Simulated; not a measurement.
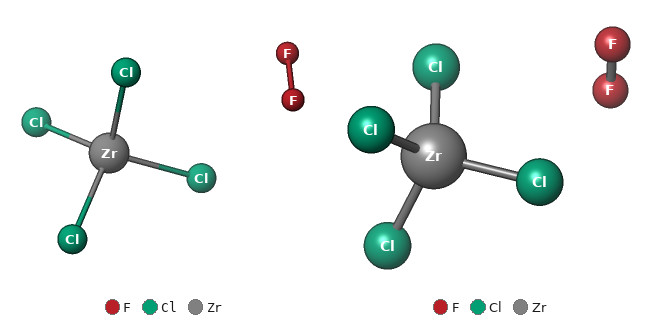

Two views of one molecule.

Charge 0, singlet. The geometry was computed by an optimisation with PBE0-D4/def2-TZVP. No frequency run is at hand to confirm it as a minimum.

Description:

Formula ZrCl₄F₂. As SMILES it reads `FF.[Cl][Zr]([Cl])([Cl])[Cl]`. Judged by distances it falls into 2 fragments: F2, ZrCl4. Coordination: 1 Zr tetrahedral.

The PBE0-D4/def2-TZVP relaxation behind this (7 atoms in its input) took 2.5 min on one NVIDIA H100 GPU, with 2 threads (processor not recorded). The GPU was shared, so the time is rough. The program was a development build.
